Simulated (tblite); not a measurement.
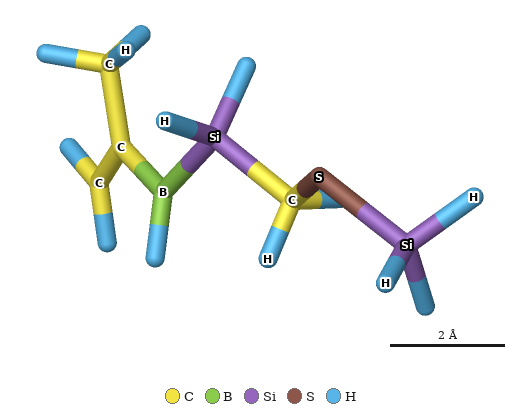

**Figure 1.** The structure as given in the input (stick view, seen at a tilt).

## Run report: C4H13BSSi2, geometry relaxation

C4H13BSSi2, SMILES C=C(C)B[SiH2]CS[SiH3], computed with GFN2-xTB geometry optimisation, gas phase (tblite 0.8.0).

It belongs to a series of runs on one base structure; here: H on C replaced by SSiH3.

Log
```
step      E/eV     max force
  0    -627.73453    2.201
  1    -627.89740    0.798
  2    -627.96179    0.638
  3    -628.00881    0.436
  4    -628.04539    0.387
  5    -628.07414    0.560
  6    -628.10886    0.526
  7    -628.13160    0.366
  8    -628.14700    0.232
  9    -628.15806    0.238
 10    -628.17020    0.284
 11    -628.18320    0.282
 12    -628.19484    0.264
 13    -628.20299    0.174
 14    -628.20839    0.172
 15    -628.21282    0.149
 16    -628.21697    0.143
 17    -628.22071    0.118
 18    -628.22392    0.133
 19    -628.22640    0.123
 20    -628.22826    0.095
 21    -628.22986    0.094
 22    -628.23143    0.099
 23    -628.23303    0.103
 24    -628.23438    0.087
 25    -628.23521    0.063
 26    -628.23575    0.062
 27    -628.23632    0.075
 28    -628.23699    0.081
 29    -628.23757    0.064
 30    -628.23795    0.038
 31    -628.23823    0.041
 32    -628.23857    0.069
 33    -628.23900    0.079
 34    -628.23939    0.051
 35    -628.23968    0.039
 36    -628.23994    0.037
 37    -628.24030    0.066
 38    -628.24080    0.078
 39    -628.24139    0.066
 40    -628.24206    0.072
 41    -628.24288    0.069
 42    -628.24399    0.099
 43    -628.24541    0.120
 44    -628.24697    0.103
 45    -628.24860    0.121
 46    -628.25058    0.123
 47    -628.25314    0.172
 48    -628.25597    0.153
 49    -628.25873    0.116
 50    -628.26141    0.149
 51    -628.25180    0.467
 52    -628.26574    0.190
 53    -628.26791    0.158
 54    -628.27297    0.247
 55    -628.27486    0.064
 56    -628.27583    0.062
 57    -628.27760    0.320
 58    -628.28175    0.080
 59    -628.28363    0.091
 60    -628.28569    0.201
 61    -628.28818    0.108
 62    -628.28949    0.100
 63    -628.29282    0.127
 64    -628.29409    0.100
 65    -628.29503    0.085
 66    -628.29682    0.066
 67    -628.29757    0.063
 68    -628.29838    0.046
 69    -628.29897    0.050
 70    -628.29958    0.046
 71    -628.30009    0.043
 72    -628.30054    0.042
 73    -628.30096    0.051
 74    -628.30139    0.059
 75    -628.30181    0.055
 76    -628.30219    0.039
 77    -628.30252    0.037
 78    -628.30281    0.043
 79    -628.30310    0.043
 80    -628.30344    0.037
 81    -628.30389    0.037
 82    -628.30442    0.043
 83    -628.30508    0.053
 84    -628.30596    0.074
 85    -628.30713    0.087
 86    -628.30851    0.072
 87    -628.30972    0.079
 88    -628.31049    0.113
 89    -628.31152    0.058
 90    -628.31241    0.052
 91    -628.31330    0.054
 92    -628.31410    0.050
 93    -628.31481    0.061
 94    -628.31572    0.064
 95    -628.31676    0.081
 96    -628.31805    0.087
 97    -628.31937    0.107
 98    -628.32021    0.103
 99    -628.32172    0.091
100    -628.32321    0.100
101    -628.32492    0.095
102    -628.32624    0.067
103    -628.32700    0.049
104    -628.32755    0.062
105    -628.32831    0.069
106    -628.32932    0.067
107    -628.33047    0.086
108    -628.33144    0.090
109    -628.33232    0.076
110    -628.33338    0.062
111    -628.33441    0.058
112    -628.33569    0.084
113    -628.33707    0.090
114    -628.33842    0.076
115    -628.33965    0.078
116    -628.34067    0.088
117    -628.34241    0.090
118    -628.34398    0.064
119    -628.34486    0.077
120    -628.34529    0.046
121    -628.34588    0.042
122    -628.34630    0.038
123    -628.34656    0.034
124    -628.34675    0.027
125    -628.34692    0.024
126    -628.34707    0.027
127    -628.34719    0.021
128    -628.34730    0.027
129    -628.34743    0.022
130    -628.34756    0.023
131    -628.34766    0.019
132    -628.34774    0.015
133    -628.34780    0.016
134    -628.34786    0.018
135    -628.34793    0.018
136    -628.34802    0.019
137    -628.34814    0.018
138    -628.34829    0.025
139    -628.34846    0.032
140    -628.34866    0.036
141    -628.34888    0.032
142    -628.34913    0.035
143    -628.34944    0.036
144    -628.34983    0.041
145    -628.35026    0.051
146    -628.35066    0.044
147    -628.35095    0.046
148    -628.35129    0.035
149    -628.35163    0.039
150    -628.35208    0.049
151    -628.35242    0.050
152    -628.35277    0.041
153    -628.35307    0.036
154    -628.35341    0.049
155    -628.35378    0.052
156    -628.35423    0.042
157    -628.35469    0.036
158    -628.35507    0.035
159    -628.35533    0.042
160    -628.35555    0.036
161    -628.35580    0.036
162    -628.35598    0.027
163    -628.35618    0.025
164    -628.35628    0.016
165    -628.35632    0.010
166    -628.35634    0.009
```

Trajectory as extended XYZ (Å, eV, eV/Å), 5 of the 167 frames kept, from step=0 to step=166
```
21
Properties=species:S:1:pos:R:3:forces:R:3 step=0 energy=-627.73453
C    -3.5166   -1.6611    0.1386   -1.3850   0.1290  -0.1800
C    -2.7290   -0.5969    0.2373    2.1070  -0.3910   0.5030
C    -3.2289    0.8029    0.1204   -1.0100  -0.1150   0.3510
B    -1.1810   -0.7850    0.5109   -1.0680  -0.4610   0.2340
Si    0.0165    0.7118    0.2899   -0.4900   0.4700  -0.0170
C     1.7081    0.0023   -0.1240    0.3400  -1.1750   0.0410
S     3.0371    1.1502    0.3020   -0.0130   0.7600   0.1780
Si    4.9982    0.4383   -0.1095    0.6000  -0.7360  -0.3560
H    -3.1697   -2.6867    0.2312   -0.2290   0.4360  -0.0780
H    -4.5920   -1.4536   -0.0458    0.6530  -0.6790   0.0860
H    -3.6145    0.8995   -0.9151    0.1540   0.5240   0.7530
H    -2.4108    1.4879    0.3660   -0.6620   0.0230  -0.3520
H    -4.0535    0.9351    0.8761    0.5960   0.1250  -0.9380
H    -0.8657   -1.8242    0.9557    0.0750  -0.0390  -0.1000
H    -0.4935    1.5505   -0.8348    0.4780   0.1330   0.1720
H     0.1903    1.5095    1.5209   -0.0390   0.1120  -0.1580
H     1.8341   -0.8905    0.5298    0.1190   0.3950  -0.6340
H     1.7100   -0.3038   -1.1810    0.4400   0.0830   0.4010
H     5.5426    1.2613   -1.2027   -0.1060  -0.0820   0.2680
H     5.8969    0.4303    1.0711   -0.4580   0.1650  -0.2860
H     4.9123   -0.9610   -0.5828   -0.1020   0.3250   0.1110
21
Properties=species:S:1:pos:R:3:forces:R:3 step=42 energy=-628.24399
C    -3.5587   -1.6519    0.1638   -0.0050   0.0170   0.0130
C    -2.7353   -0.6001    0.2900   -0.0350   0.0310   0.0080
C    -3.3241    0.7850    0.1589    0.0120   0.0020  -0.0170
B    -1.2188   -0.8145    0.5018    0.0200  -0.0060  -0.0470
Si    0.0760    0.6411    0.2582    0.0450   0.0270   0.0050
C     1.8602    0.0073   -0.0605   -0.0590   0.0050  -0.0020
S     3.0647    1.3429    0.2922   -0.0980   0.0080   0.0120
Si    4.9343    0.4138   -0.1686    0.0750  -0.0480  -0.0370
H    -3.2019   -2.6668    0.2343    0.0000   0.0400   0.0130
H    -4.6152   -1.5389   -0.0344    0.0030   0.0030  -0.0130
H    -3.5927    0.9781   -0.8795   -0.0050  -0.0100   0.0040
H    -2.6150    1.5491    0.4647   -0.0120  -0.0330   0.0410
H    -4.2267    0.8811    0.7606    0.0050  -0.0170  -0.0290
H    -0.8954   -1.8874    0.8476    0.0500  -0.0400   0.0010
H    -0.1826    1.6149   -0.8214    0.0300  -0.0310  -0.0280
H     0.1862    1.4778    1.4672   -0.0040   0.0200   0.0590
H     2.1049   -0.8344    0.5841    0.0060   0.0220   0.0070
H     2.0021   -0.2986   -1.0949   -0.0070   0.0030   0.0120
H     5.5409    1.1541   -1.2695    0.0010  -0.0230   0.0450
H     5.7642    0.4180    1.0313   -0.0340   0.0240  -0.0440
H     4.6240   -0.9536   -0.5716    0.0140   0.0060  -0.0020
21
Properties=species:S:1:pos:R:3:forces:R:3 step=83 energy=-628.30508
C    -3.5373   -1.6714    0.2405   -0.0180  -0.0110   0.0000
C    -2.7176   -0.6124    0.2018    0.0030  -0.0120   0.0390
C    -3.3002    0.7744    0.1705    0.0360  -0.0190   0.0180
B    -1.1805   -0.8082    0.2231   -0.0230   0.0210  -0.0340
Si    0.0553    0.7162    0.2907    0.0050   0.0050  -0.0200
C     1.8474    0.0569    0.1766    0.0230  -0.0030  -0.0020
S     3.0302    1.4239   -0.0923   -0.0290   0.0280  -0.0340
Si    4.8746    0.3616   -0.3107   -0.0210   0.0280   0.0140
H    -3.1498   -2.6762    0.2651   -0.0250  -0.0180  -0.0010
H    -4.6143   -1.5819    0.2557    0.0040   0.0200  -0.0050
H    -2.9478    1.2989   -0.7146   -0.0240   0.0270  -0.0180
H    -2.9550    1.3358    1.0357    0.0120   0.0280   0.0200
H    -4.3884    0.7652    0.1711    0.0120  -0.0350  -0.0250
H    -0.7898   -1.9152    0.1775   -0.0140  -0.0040   0.0180
H    -0.0794    1.6900   -0.8115    0.0050  -0.0250   0.0220
H     0.0348    1.5290    1.5209   -0.0290   0.0220   0.0160
H     2.1416   -0.4570    1.0890   -0.0060  -0.0110   0.0040
H     1.9552   -0.6337   -0.6569    0.0190  -0.0150  -0.0070
H     5.5775    1.0157   -1.4010    0.0350   0.0000   0.0090
H     5.6046    0.4250    0.9498    0.0250  -0.0220   0.0060
H     4.5299   -1.0196   -0.6268    0.0120  -0.0030  -0.0210
21
Properties=species:S:1:pos:R:3:forces:R:3 step=124 energy=-628.34675
C    -3.6282   -1.6134    0.2637   -0.0040   0.0020  -0.0150
C    -2.7351   -0.6147    0.2999   -0.0030   0.0020  -0.0140
C    -3.2291    0.8046    0.2168   -0.0030   0.0070  -0.0030
B    -1.2146   -0.9046    0.3756   -0.0070   0.0100  -0.0020
Si    0.0703    0.5704    0.2105   -0.0010   0.0020  -0.0060
C     1.8811   -0.0323    0.0536    0.0080  -0.0080  -0.0140
S     2.9363    1.3635   -0.4743    0.0150   0.0050  -0.0050
Si    4.8667    0.4688   -0.2981   -0.0010   0.0040  -0.0050
H    -3.3257   -2.6467    0.3082   -0.0030   0.0090   0.0120
H    -4.6910   -1.4372    0.1732    0.0040  -0.0140   0.0100
H    -2.8658    1.2686   -0.6993   -0.0100  -0.0110   0.0220
H    -2.8419    1.3904    1.0483   -0.0010  -0.0210  -0.0040
H    -4.3168    0.8529    0.2264    0.0220   0.0020  -0.0020
H    -0.8969   -2.0261    0.5200    0.0080   0.0160   0.0080
H    -0.1330    1.4414   -0.9629    0.0040  -0.0030  -0.0020
H     0.1025    1.4949    1.3637   -0.0140   0.0040  -0.0060
H     2.2639   -0.3977    1.0043    0.0020  -0.0030  -0.0090
H     1.9938   -0.8225   -0.6873   -0.0060   0.0150   0.0140
H     5.7808    1.4624   -0.8302   -0.0160  -0.0040   0.0200
H     5.0978    0.1654    1.1112    0.0140  -0.0080   0.0100
H     4.8762   -0.7712   -1.0689   -0.0070  -0.0070  -0.0100
21
Properties=species:S:1:pos:R:3:forces:R:3 step=166 energy=-628.35634
C    -3.5746   -1.6437    0.3269    0.0000   0.0010  -0.0020
C    -2.7189   -0.6125    0.3361   -0.0010   0.0000  -0.0020
C    -3.2633    0.7880    0.2583    0.0000  -0.0040   0.0010
B    -1.1882   -0.8463    0.3783    0.0000   0.0000   0.0060
Si    0.0562    0.6396    0.0639    0.0000  -0.0060   0.0020
C     1.8681    0.0262   -0.0034    0.0020   0.0020  -0.0040
S     2.9964    1.4293   -0.3141    0.0010  -0.0030   0.0020
Si    4.8657    0.4018   -0.2337    0.0050  -0.0040  -0.0020
H    -3.2329   -2.6638    0.3850    0.0000   0.0020  -0.0040
H    -4.6441   -1.5096    0.2473   -0.0030  -0.0060   0.0050
H    -2.8789    1.2899   -0.6274   -0.0040  -0.0030   0.0020
H    -2.9345    1.3622    1.1223    0.0060   0.0050   0.0010
H    -4.3510    0.7958    0.2259    0.0020   0.0020  -0.0040
H    -0.8247   -1.9410    0.5992   -0.0040   0.0010  -0.0040
H    -0.1377    1.3758   -1.2005    0.0040   0.0000  -0.0040
H     0.0507    1.6809    1.1104   -0.0010   0.0040   0.0030
H     2.1702   -0.4368    0.9343   -0.0060   0.0040  -0.0010
H     2.0195   -0.6960   -0.8038   -0.0030  -0.0030   0.0030
H     5.8534    1.4274   -0.5089    0.0020  -0.0020   0.0030
H     5.0084   -0.1898    1.0947    0.0000   0.0030  -0.0060
H     4.8512   -0.6606   -1.2368    0.0000   0.0090   0.0030
```

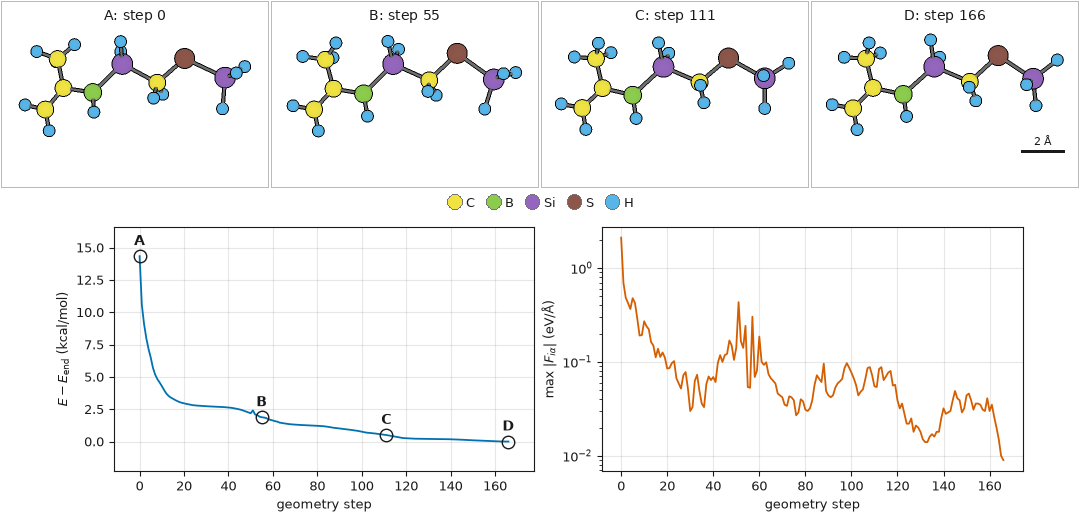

**Figure 2.** Frames of the relaxation (ball-and-stick view, seen at a tilt) above the curves, on which the letters mark them (steps are counted from 0).

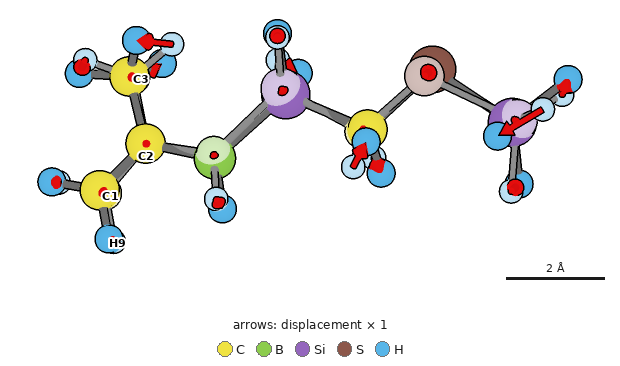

**Figure 3.** Start (faint) and end (solid) with the displacements as red arrows, at true length (ball-and-stick view, seen at a tilt). The two geometries are laid on each other by the best rigid fit. After 166 geometry steps the energy has fallen by 14.3 kcal/mol. Largest force component: 2.1 eV/Å at the start, 0.009 eV/Å at the end. The largest move after the best rigid fit is that of H20, 1.08 Å. By element the largest moves are H 1.08 Å, S 0.68 Å, Si 0.24 Å, C 0.20 Å, B 0.15 Å. Distances before and after: C3–H13 1.126 → 1.088 Å, C2–B4 1.583 → 1.549 Å, B4–Si5 1.930 → 1.963 Å, Si5–C6 1.880 → 1.914 Å. Among the angles that change: C6–S7–Si8 114.8° → 99.5°, B4–Si5–H15 108.1° → 115.6°, H11–C3–H12 114.5° → 107.2°. (Atoms are counted from 1 in the order of the input.)

The run was set up as follows.

Input file
```
{"job": {"kind": "relax", "xc": "GFN2-xTB", "basis": "xTB"}, "charge": 0, "multiplicity": 1}
C     -3.516600    -1.661100     0.138600
C     -2.729000    -0.596900     0.237300
C     -3.228900     0.802900     0.120400
B     -1.181000    -0.785000     0.510900
Si     0.016500     0.711800     0.289900
C      1.708100     0.002300    -0.124000
S      3.037100     1.150200     0.302000
Si     4.998200     0.438300    -0.109500
H     -3.169700    -2.686700     0.231200
H     -4.592000    -1.453600    -0.045800
H     -3.614500     0.899500    -0.915100
H     -2.410800     1.487900     0.366000
H     -4.053500     0.935100     0.876100
H     -0.865700    -1.824200     0.955700
H     -0.493500     1.550500    -0.834800
H      0.190300     1.509500     1.520900
H      1.834100    -0.890500     0.529800
H      1.710000    -0.303800    -1.181000
H      5.542600     1.261300    -1.202700
H      5.896900     0.430300     1.071100
H      4.912300    -0.961000    -0.582800
```

The first line tells a small driver script what to run in tblite; the rest is the geometry in Å.

Launch command:
```bash
OMP_NUM_THREADS=1 python <driver script> task.json out
```

Key numbers

| quantity | value |
| --- | --- |
| outcome | converged |
| total energy | −628.3563 eV |
| hardware | 1 CPU thread, shared host |
| wall time | 3 s |
| peak memory | 0.18 GiB |

Hardware used: one thread of Arm Neoverse N1. The machine was shared with other jobs.
